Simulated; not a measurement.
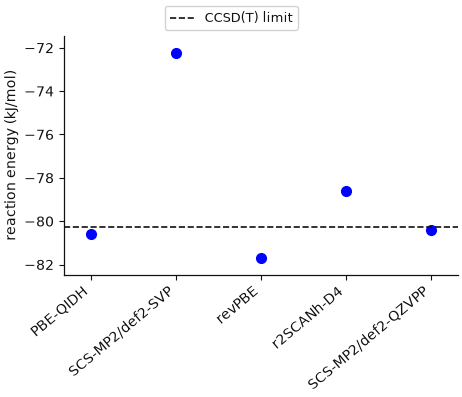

Electronic reaction energy of C₂H₉N₃ (NCNCN) + H₂ ([H][H]) → C₂H₈N₂ (CNCN) + NH₃ (N) (SMILES in brackets) at several levels (functionals in def2-TZVPP unless a basis is named), isolated molecules at PBE0-D4 triple-zeta geometries, minima by their frequencies, no zero-point or thermal terms. The line is frozen-core CCSD(T) at the basis limit (MP2 extrapolated from triple and quadruple zeta, plus CCSD(T) less MP2 in a smaller set). PBE-QIDH holds a correlation term that converges slowly with the basis, so part of the distance to the limit is basis error. No dispersion term is added to PBE-QIDH and revPBE. The distance of SCS-MP2/def2-SVP and SCS-MP2/def2-QZVPP to the limit includes basis error.

**What range do the values span, the line included?**

From −81.7 kJ/mol (revPBE) to −72.2 kJ/mol (SCS-MP2/def2-SVP).

**What do zero-point energy and temperature add?**

Zero-point change 16.8 kJ/mol; at 298.15 K and 1 bar the CCSD(T) limit plus thermal terms gives an enthalpy of reaction of −65.3 and a free energy of −74.7 kJ/mol (harmonic PBE0-D4 modes, ideal gas).

Known limits of this run: one conformer of each flexible molecule.
